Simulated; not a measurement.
# VCuS2 (NaFeO2 type): one cell, many starting occupations, part 3 of 4

DFT+U has many self-consistent solutions. How far apart do the states of VCuS2 (NaFeO2 type) lie when only the starting occupations change? Cell and atoms stay fixed. The start comes from a prototype table, not from a measured structure.

DFT PBE+U (U = 7 eV, J = 0.9 eV on V d), plane waves, PAW. The steps go on from the part before.

### Step 4. Random orbitals: single harmonics, first filling

input.yaml reads:

```yaml
crystal:
  lattice:
    - [1.79370813, 1.03559787, 6.51184499]
    - [-1.79370813, 1.03559787, 6.51184499]
    - [0.0, -2.07119574, 6.51184499]
  atoms:
    - { symbol: Cu, position: [0.5, 0.5, 0.5] }
    - { symbol: V, position: [0.0, 0.0, 0.0], spin: 2.0 }
    - { symbol: S, position: [0.2667, 0.2667, 0.2667] }
    - { symbol: S, position: [0.7333, 0.7333, 0.7333] }
basis:
  ecutwfc: 420
  ecutrho_ratio: 4
kpoints:
  mp_grid: { grid: [6, 6, 6] }
hamiltonian:
  xc: pbe
  hubbard:
    sites:
      - { site: 1, l: d, u: 7.0, j: 0.9, starting_ns: [{ spin: up, occupation_matrix: s1up }, { spin: down, occupation_matrix: s1down }] }
    occupation_matrices:
      s1up:
        matrix:
          - [0.97, 0.0, 0.0, 0.0, 0.0]
          - [0.0, 0.02, 0.0, 0.0, 0.0]
          - [0.0, 0.0, 0.02, 0.0, 0.0]
          - [0.0, 0.0, 0.0, 0.02, 0.0]
          - [0.0, 0.0, 0.0, 0.0, 0.97]
      s1down:
        matrix:
          - [0.02, 0.0, 0.0, 0.0, 0.0]
          - [0.0, 0.02, 0.0, 0.0, 0.0]
          - [0.0, 0.0, 0.02, 0.0, 0.0]
          - [0.0, 0.0, 0.0, 0.02, 0.0]
          - [0.0, 0.0, 0.0, 0.0, 0.02]
    ns_hold: { iters: 12 }
scf:
  occupations: { method: gaussian, width: 0.05 }
  lower_state_search: "off"
  max_iter: 150
output:
  forces: true
  stress: true
  eigenvalues: true
  populations: true
  hubbard: { sites: [{ site: 1, l: d }] }
  write_density: true
  write_potential: true
  elf: true
  volumetric_format: npy
magnetization:
  spin_polarized: true
```

The typed matrices put 0.97 on the chosen orbitals and 0.02 on the others, and are held for 12 cycles.

Started as:

```
> dft run input.yaml --threads 2 --pin off --max-ram 3072MiB --backend cpu --events-out ev --progress --plain --runs-dir out
```

What it wrote:

```text
Warning: crystal.symmetry: narrowed to the stabiliser of the occupation matrices — unitary ops 12 → 4; lowered by the specified shell (site 1, l: d); largest admitted image defect 8.9e-16, smallest excluded 7.1e-1 — at a splitting's scale: the group the occupation matrices' own texture admits
Warning: RAYON_NUM_THREADS=2 ignored (pool sized by the plan → 2); use --threads N
basis.fft_grid_basis auto: the FFT boxes are laid along the combinations [[1, -1, 0], [0, 1, 0], [0, -1, 1]] of the cell's own vectors, 3.587, 6.833 and 3.587 Å long. The dense box has 24×48×24 points. Along the cell's own vectors, as sized, it would have 48×48×48, 4.00 times as many. Of the 12 symmetry operations that the crystal satisfies within crystal.symmetry.tolerance (time reversal apart; of a slab, those that keep its plane) the dense box along the cell's own vectors carries 12, and the one as laid loses 8 of those. basis.fft_grid_basis: typed keeps the cell's own vectors: state it where this run's energies or levels are differenced outside the engine with another run's, or held beside a run that keeps those vectors. Those combinations have planes normal to reciprocal vector 3, as the cell's own vectors have. Each planar average written beside output.write_density, output.write_potential has a row for each plane of the box: 24. The volumetric files lie along those combinations, not along the cell's own vectors: a cube or XSF file states them, and fields.json those of NumPy files.
Cu: projections on atomic orbitals take those of the free atom [Ne] 3s2 3p6 3d10 4s1, of charge +0.00 (hamiltonian.pseudopotentials.projection_atoms); the dataset's partial waves leave at most 2.0e-6 of an orbital's norm unspanned inside its sphere
V: projections on atomic orbitals take those of the free atom [Ne] 3s2 3p6 3d3 4s2, of charge +0.00 (hamiltonian.pseudopotentials.projection_atoms); the dataset's partial waves leave at most 5.8e-7 of an orbital's norm unspanned inside its sphere
S: projections on atomic orbitals take those of the free atom [Ne] 3s2 3p4, of charge +0.00 (hamiltonian.pseudopotentials.projection_atoms); the dataset's partial waves leave at most 1.6e-7 of an orbital's norm unspanned inside its sphere
Engine: dft, aarch64-unknown-linux-gnu
Pseudopotentials: kind: paw
Pseudopotential: Cu, paw, valence charge 19, recommended cutoff 420 eV (normal), Cu.paw
Pseudopotential: V, paw, valence charge 13, recommended cutoff 420 eV (normal), V.paw
Pseudopotential: S, paw, valence charge 6, recommended cutoff 420 eV (normal), S.paw
Functional definition: PBE
  parameter kappa = 0.804
  parameter beta = 0.06672455060314922
  exchange = pbe_x(kappa = kappa, mu = beta*pi^2/3)
  correlation = pbe_c(beta = beta)
Crystal: 4 atoms, lattice volume = 72.577 Å³
Basis set: ecut = 420 eV, 1419 PW (Γ), FFT grids on a1−a2, a2, −a2+a3, exchange–correlation on 48×96×48 points (8 copies of the dense FFT grid, shifted against one another)
Bands: 28, of which v1, the nominal top of the filled ones, is band 22 counted from 1 (21 counted from 0)
Symmetry: 4 space group operations
k-points: 68 of 216
Non-local potential: Cu, projectors of the file, l = 0: 3, l = 1: 2, l = 2: 3, l = 3: 1
Non-local potential: V, projectors of the file, l = 0: 3, l = 1: 2, l = 2: 3, l = 3: 1
Non-local potential: S, projectors of the file, l = 0: 2, l = 1: 2, l = 2: 2
PAW form: soft (Blöchl's): semilocal exchange-correlation on the pseudo side does not see the compensation charge
PAW one-centre angular grid: Cu, 590 points (default); XC on 64 Gauss nodes
PAW one-centre angular grid: V, 590 points (default); XC on 64 Gauss nodes
PAW one-centre angular grid: S, 110 points (default); XC on 64 Gauss nodes
Initial density: superposition of atomic densities (chi_scale 0.1, normalization cell, long waves kept (reshape's long-wave potential 0.10 eV rms))
Starting moments: Σ|m| = 2 μB on 1 of 4 sites
Initial wavefunctions: pseudopotential atomic-orbital guess
Functional: x = pbe(κ = 0.804, μ = 0.2195149727645171), c = pbe(β = 0.06672455060314922)
SCF iter   1: F=—  HF=-11340.751291 eV  |F-HF|=—  |Δ(HF+E_count)|=         —  Δρ=2.05e-1 (↑2.05e-1 ↓1.65e-1)  dr2=1.51e2  dr2_m=6.40e-1  M=2.606 μB ∫|m|=2.923 μB  β_m=1.00  ethr=3.10e-3  ⟨swp⟩=5.2  Hψ=15138  notcnv=0
preconditioner: auto → Kerker (q_TF=auto, 2.510 Å⁻¹)  [metal: Δε(μ)=0.000 eV  Ē_g=6.419 eV  σ=0.050 eV  W_gap=0.00  n_scr=22 (ndim 8)  ℏωp=23.1 eV  f_vac=0.000  D(μ)=19.57/eV (n_scr^D=398)]
spin=Collinear: Kerker preconditioning applied to the charge; magnetization (m = ρ↑ − ρ↓) channel mixes plain (no charge-response kernel on spin).
SCF iter   2: F=—  HF=-11345.425582 eV  |F-HF|=—  |Δ(HF+E_count)|=    4.67e0  Δρ=1.30e-1 (↑1.30e-1 ↓9.49e-2)  dr2=1.94e1  dr2_m=5.28e-1  M=2.000 μB ∫|m|=2.057 μB  β_m=0.30  ethr=3.10e-3  ⟨swp⟩=3.6  Hψ=11101  notcnv=0  defer=90
preconditioner: auto → Resta (q_TF=auto, 2.510 Å⁻¹)  ε∞=6.5  [insulator: Δε(μ)=1.205 eV  Ē_g=9.856 eV  σ=0.050 eV  W_gap=1.00  n_scr=22 (ndim 8)  ℏωp=23.1 eV  f_vac=0.000  D(μ)=0.00/eV (n_scr^D=0)  ε∞_Penn≈6.5]
spin=Collinear: Resta preconditioning applied to the charge; magnetization (m = ρ↑ − ρ↓) channel mixes plain (no charge-response kernel on spin).
SCF iter   3: F=—  HF=-11339.457829 eV  |F-HF|=—  |Δ(HF+E_count)|=    5.97e0  Δρ=6.93e-2 (↑6.93e-2 ↓4.31e-2)  dr2=5.63e0  dr2_m=2.14e-1  M=2.000 μB ∫|m|=2.070 μB  β_m=0.30  ethr=3.10e-3  ⟨swp⟩=3.0  Hψ=10084  notcnv=0  defer=172
SCF iter   4: F=—  HF=-11338.418680 eV  |F-HF|=—  |Δ(HF+E_count)|=    1.04e0  Δρ=2.16e-2 (↑2.16e-2 ↓7.95e-3)  dr2=3.32e-1  dr2_m=6.55e-2  M=2.000 μB ∫|m|=2.101 μB  β_m=1.00  ethr=3.10e-3  ⟨swp⟩=2.6  Hψ=8717  notcnv=0  defer=159
SCF iter   5: F=—  HF=-11338.443179 eV  |F-HF|=—  |Δ(HF+E_count)|=   2.45e-2  Δρ=1.01e-2 (↑1.01e-2 ↓9.37e-3)  dr2=1.75e-1  dr2_m=6.78e-4  M=2.000 μB ∫|m|=2.104 μB  β_m=1.00  ethr=7.55e-4  ⟨swp⟩=2.2  Hψ=7560  notcnv=0  defer=153
SCF iter   6: F=—  HF=-11338.447163 eV  |F-HF|=—  |Δ(HF+E_count)|=   3.98e-3  Δρ=5.08e-3 (↑5.08e-3 ↓4.98e-3)  dr2=3.17e-2  dr2_m=1.22e-4  M=2.000 μB ∫|m|=2.094 μB  β_m=0.30  ethr=3.98e-4  ⟨swp⟩=2.2  Hψ=6966  notcnv=0  defer=153
SCF iter   7: F=—  HF=-11338.434386 eV  |F-HF|=—  |Δ(HF+E_count)|=   1.28e-2  Δρ=1.87e-3 (↑1.87e-3 ↓1.34e-3)  dr2=1.15e-2  dr2_m=1.53e-4  M=2.000 μB ∫|m|=2.088 μB  β_m=0.30  ethr=7.21e-5  ⟨swp⟩=2.0  Hψ=8551  notcnv=0  defer=153
Mixer restart at iter 7: flushing history
spin-set hold released at iteration 7 (site moments contracting): the magnetisation degrees of freedom join the quasi-Newton model from the next iteration; the mixer history was flushed
SCF iter   8: F=—  HF=-11338.437849 eV  |F-HF|=—  |Δ(HF+E_count)|=   3.46e-3  Δρ=1.63e-3 (↑1.42e-3 ↓1.63e-3)  dr2=2.76e-3  dr2_m=5.58e-5  M=2.000 μB ∫|m|=2.087 μB  β_m=0.38  ethr=2.62e-5  ⟨swp⟩=2.5  Hψ=6488  notcnv=0  defer=153
SCF iter   9: F=—  HF=-11338.441892 eV  |F-HF|=—  |Δ(HF+E_count)|=   4.04e-3  Δρ=8.39e-4 (↑6.18e-4 ↓8.39e-4)  dr2=6.70e-4  dr2_m=4.35e-5  M=2.000 μB ∫|m|=2.084 μB  β_m=0.69  ethr=6.26e-6  ⟨swp⟩=2.0  Hψ=4430  notcnv=0  defer=153
[... 35 lines left out ...]
SCF iter  44: F=—  HF=-11339.396933 eV  |F-HF|=—  |Δ(HF+E_count)|=   8.72e-4  Δρ=1.33e-4 (↑1.33e-4 ↓2.20e-5)  dr2=3.58e-6  dr2_m=3.18e-6  M=2.000 μB ∫|m|=2.145 μB  β_m=1.00  ethr=6.36e-10  ⟨swp⟩=5.0  Hψ=14399  notcnv=0  defer=195
SCF iter  45: F=—  HF=-11339.396644 eV  |F-HF|=—  |Δ(HF+E_count)|=   2.89e-4  Δρ=5.55e-4 (↑5.55e-4 ↓4.82e-5)  dr2=6.70e-5  dr2_m=5.12e-5  M=2.000 μB ∫|m|=2.155 μB  β_m=0.58  ethr=6.36e-10  ⟨swp⟩=3.9  Hψ=9824  notcnv=0  defer=195  recentre
SCF iter  46: F=—  HF=-11339.397136 eV  |F-HF|=—  |Δ(HF+E_count)|=   4.92e-4  Δρ=4.04e-4 (↑4.04e-4 ↓3.31e-5)  dr2=4.21e-5  dr2_m=2.67e-5  M=2.000 μB ∫|m|=2.151 μB  β_m=0.18  ethr=6.36e-10  ⟨swp⟩=3.8  Hψ=9573  notcnv=0  defer=195
SCF iter  47: F=—  HF=-11339.397625 eV  |F-HF|=—  |Δ(HF+E_count)|=   4.89e-4  Δρ=9.42e-5 (↑9.42e-5 ↓3.16e-5)  dr2=2.69e-6  dr2_m=1.91e-6  M=2.000 μB ∫|m|=2.141 μB  ethr=6.36e-10  ⟨swp⟩=6.9  Hψ=19388  notcnv=0
Mixer restart at iter 47: flushing history
iteration 47: the SCF's residuals had fallen too slowly under its mixing. It goes on by minimising its free energy, and can end on another state than longer mixing would; under `scf.algorithm: density_mixing` no SCF does so, but by `scf.convergence.dm_fallback`
SCF iter  48: F=—  HF=-11339.397777 eV  |F-HF|=—  |Δ(HF+E_count)|=   1.52e-4  Δρ=5.64e-5 (↑5.64e-5 ↓5.20e-5)  dr2=2.73e-6  dr2_m=1.22e-6  M=2.000 μB ∫|m|=2.139 μB  ethr=6.36e-10  ⟨swp⟩=3.4  Hψ=22574  notcnv=0
SCF iter  49: F=—  HF=-11339.397858 eV  |F-HF|=—  |Δ(HF+E_count)|=   8.15e-5  Δρ=2.18e-5 (↑2.18e-5 ↓1.94e-5)  dr2=6.13e-7  dr2_m=8.52e-8  M=2.000 μB ∫|m|=2.137 μB  ethr=6.36e-10  ⟨swp⟩=3.3  Hψ=16689  notcnv=0
SCF iter  50: F=—  HF=-11339.397859 eV  |F-HF|=—  |Δ(HF+E_count)|=   8.27e-7  Δρ=5.68e-6 (↑5.68e-6 ↓4.75e-6)  dr2=5.02e-8  dr2_m=2.54e-9  M=2.000 μB ∫|m|=2.137 μB  ethr=2.27e-10  ⟨swp⟩=7.3  Hψ=24001  notcnv=0
SCF iter  51: F=-11339.397859 eV  HF=-11339.397859 eV  |F-HF|=6.81e-9  |Δ(HF+E_count)|=   1.73e-8  Δρ=1.88e-6 (↑1.88e-6 ↓1.59e-6)  dr2=7.12e-9  dr2_m=1.10e-10  M=2.000 μB ∫|m|=2.137 μB  ethr=1.14e-10  ⟨swp⟩=5.5  Hψ=21388  notcnv=0
SCF iter  52: F=-11339.397859 eV  HF=-11339.397859 eV  |F-HF|=6.81e-9  |Δ(HF+E_count)|=    0.00e0  Δρ=1.88e-6 (↑1.88e-6 ↓1.59e-6)  dr2=7.12e-9  dr2_m=1.10e-10  M=2.000 μB ∫|m|=2.137 μB  ethr=1.62e-11  ⟨swp⟩=5.3  Hψ=21096  notcnv=0
SCF 1 converged in 52 iterations: F = -11339.397859 eV  dr2 = 7.12e-9
SCF converged after 52 iterations
Stability not told: the SCF's own minimisation came to no verdict on its close; the lowest value that the minimisation read is 2.5e-2 (residual 4.7e-4): no lower mode is shown, and none is ruled out
Magnetization: 2.0000 μB (23.0000 up, 21.0000 down)
Absolute magnetization: 2.1402 μB (∫|ρ↑−ρ↓|, with the PAW one-centre terms)
Spin contamination: 0.0118 ħ² per cell (⟨S²⟩ above its minimum at these occupations)
Per-site moments (μB) at R_I (Å): [(0.004440129779784142, 1.174630797467061), (1.7371754190390425, 1.0090934701307772), (-0.02103405606375528, 1.0090934701307772), (-0.02103405606375514, 1.0090934701307772)]
Free energy (F): -11339.397859 eV
Harris-Foulkes:  -11339.397859 eV  (|F-HF|=6.81e-9)
Internal energy: -11339.397859 eV  (E = F + TS)
E sigma→0 (E₀):  -11339.397859 eV
Fermi energy:    9.442376 eV
--- Per-component energies (eV) ---
  E_band       = -709.614777
  E_kinetic    = 846.719011
  E_local      = -6961.336008  (includes V_loc(G=0)·N_el)
  E_nonlocal   = 424.612716
  E_hartree    = 3064.944890
  E_xc         = -409.545183
  E_vxc        = -449.354960  (∫ρ·V_xc dr)
  E_hubbard    = 2.888232  (on-site DFT+U / exact-exchange correction)
  E_vhub       = -4.520081  (the Hubbard potential's part of the band-sum identity)
  E_paw        = -3996.267878  (= ΣΔE_a)
  E_vpaw       = -695.630105  (= ΣTr[D̂ρ^β])
  E_aug_tail   = 0.000538  (compensation charges beyond the density's cutoff)
  E_ewald      = -4311.414177
  E_smearing   = -0.000000  (= −TS)
  E_closure    = -0.000000  (closes the sum)
  Σ components = -11339.397859   (vs F -11339.397859, Δ=0.00e0)
--- DFT+U+J on-site energies (Liechtenstein; fll double counting; per corrected site; eV) ---
  site 1 (l=d): U=7.0000  J=0.9000  Tr N=3.3759  E_int=29.012096  E_dc=26.123864  E_U=2.888232
--- Specified on-site occupations, and those of the state reported ---
  electrons in the specified blocks: 2.1000 specified, 3.3759 found
  site 1 (l=d) ↑: largest change of an orbital's occupation 0.5327; electrons 2.0000 specified, 2.6903 found; spectral distance 0.4265
  site 1 (l=d) ↓: largest change of an orbital's occupation 0.2554; electrons 0.1000 specified, 0.6856 found; spectral distance 0.3624
--- Forces (eV/Å), atoms counted from 1 ---
  atom   1  Cu    -0.00000000     0.00000000     0.00000000
  atom   2  V     -0.00000000     0.00000000     0.00000000
  atom   3  S     -0.00000000     0.05433864    -1.80367877
  atom   4  S      0.00000000    -0.05433864     1.80367877
  max |Σ_I F_I| component: 6.94e-18 eV/Å
--- Stress (GPa, compression-positive) ---
        1.980118       0.000000      -0.000000
        0.000000       1.012967      -0.420795
       -0.000000      -0.420767      -1.698940
  P = ⅓ Tr σ = 0.4314 GPa (4.314 kbar)
--- Band table (eV; the first three rows and the last of 136) ---
  k-point 0 ↑: bands = ["-101.7702", "-59.2049", "-59.2003", "-59.2000", "-57.1475", "-31.0838", "-30.9040", "-30.8638", "-4.9914", "-3.4449", "2.0443", "3.1798", "5.0618", "5.9645", "6.8167", "7.4951", "7.7743", "7.8721", "7.9352", "7.9769", "7.9910", "8.1758", "8.1807", "10.2105", "10.8918", "11.8248", "12.1996", "13.5867"]
  k-point 1 ↑: bands = ["-101.7702", "-59.2049", "-59.2004", "-59.2002", "-57.1467", "-31.0920", "-30.9036", "-30.8662", "-4.7103", "-3.3693", "2.3648", "3.4268", "4.9387", "5.4943", "6.5060", "6.5492", "7.2267", "7.5549", "7.8083", "7.9709", "7.9780", "8.4130", "8.6127", "10.1861", "11.0922", "11.6943", "12.1208", "14.5968"]
  k-point 2 ↑: bands = ["-101.7701", "-59.2048", "-59.2006", "-59.2005", "-57.1449", "-31.1086", "-30.9027", "-30.8708", "-4.0167", "-3.2438", "3.0054", "4.0431", "4.2957", "4.7148", "5.3905", "6.1411", "6.6145", "6.9042", "7.7477", "8.0739", "8.1056", "8.3588", "8.5121", "10.4646", "10.9507", "11.6678", "13.0633", "14.0801"]
  k-point 67 ↓: bands = ["-101.7742", "-59.2163", "-59.2022", "-59.1979", "-55.2911", "-29.6107", "-28.8953", "-28.8408", "-4.8099", "-3.6556", "4.6670", "5.1828", "6.0864", "6.1381", "7.3075", "7.3122", "7.8119", "7.9230", "7.9242", "8.7795", "8.7881", "10.8379", "11.8961", "12.3672", "12.5276", "13.2198", "13.3962", "14.3443"]
Occupation matrices written to <dir>
--- Löwdin populations: 4 sites ---
  site symbol       q [e]    m [muB]
     0     Cu     18.4426     0.0123
     1      V     11.9163     2.0328
     2      S      6.7133    -0.0327
     3      S      6.7133    -0.0327
  spilling = 0.004872 (of n_electrons = 44.000000)
--- Occupation matrices: 1 shell (run DFT+U table (all-electron-ortho-atomic); ε = 1.41e-2) ---
  V1 d_3D: site group D3d (-3m)
  V1 d_3D up     Tr n = 2.6903  λ = 0.071 0.318 0.319 0.990 0.991  [x2-y2 0.55 (T2g 1.00) Eg(0.85) | 2× xz 0.41 (Eg 0.96) Eg(0.98) | 2× z2 0.41 (T2g 0.96) Eg(0.59)]
  V1 d_3D dn     Tr n = 0.6856  λ = 0.035 0.038 0.066 0.272 0.275  [2× z2 0.45 (T2g 1.00) Eg(0.55) | x2-y2 0.55 (T2g 1.00) Eg(0.89) | 2× xz 0.31 (Eg 1.00) Eg(1.00)]
  specified occupation → V1 d_3D up: matrix, ‖Δ‖_F = 0.8522, Tr Δ = -0.6903, displaced = 0.8999, d_λ = 0.4265; orbital distance = 0.8636
  specified occupation → V1 d_3D dn: matrix, ‖Δ‖_F = 0.3624, Tr Δ = -0.5856, displaced = 0.2928, d_λ = 0.3624; orbital distance = 0.0000
  Tr n, λ and their labels are of the run-group-symmetrised matrices; stabiliser: 4 of 24 elements of G0×{1,Θ} (closed), max defect 1.2e-15 at τ = 3.0e-3
```

Wall time 3.2 min (2 threads of Arm Neoverse N1, shared host); peak memory 0.92 GiB.

End state: a gap on the mesh of 1.26 eV, pressure 0.4 GPa, moments in spheres V 1.74 μB, largest force component 1.80 eV/Å, 4 symmetry operations imposed.

The shells' filling, with natural orbitals sorted by occupation:

```
        shell  channel  electrons  over 0.8  0.2 to 0.8  under 0.2
V 3d (atom 2)       up       2.69         2           2          1
V 3d (atom 2)     down       0.69         0           2          3
```

The maps below are laid out on this run's own conventional cell (a, b, c = 3.587, 3.587, 19.536 Å).

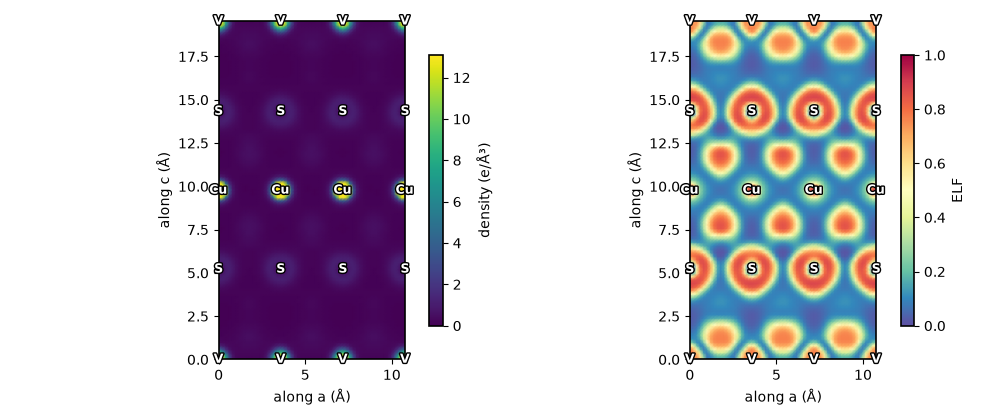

Density (left) and ELF (right) in a lattice plane of the grid's cell (edges 3.59 and 19.54 Å, at 0.000 of the third edge), which holds Cu and V and S. Only atoms in the plane are labelled; the density scale stops at 13.09 e/Å³. Both are smooth fields of the valence electrons: close to the nuclei they are not physical.

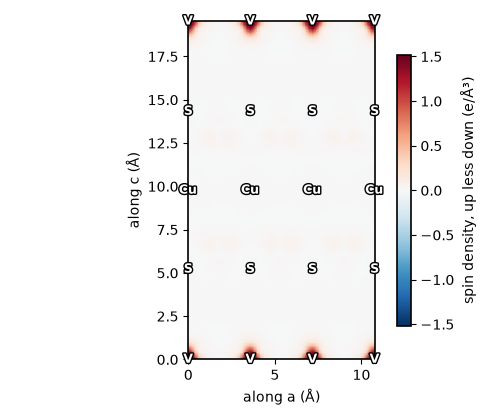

Spin density in a lattice plane of the grid's cell (edges 3.59 and 19.54 Å, at 0.000 of the third edge), which holds Cu and V and S.

The highest ELF values outside the cores: 0.89 on the S–V line, 0.8 Å from S; 0.89 in the shell around S, 0.8 Å from S; 0.88 beside S, off the lines to its neighbours, 0.9 Å from S.

(Continued in part 4 of 4.)
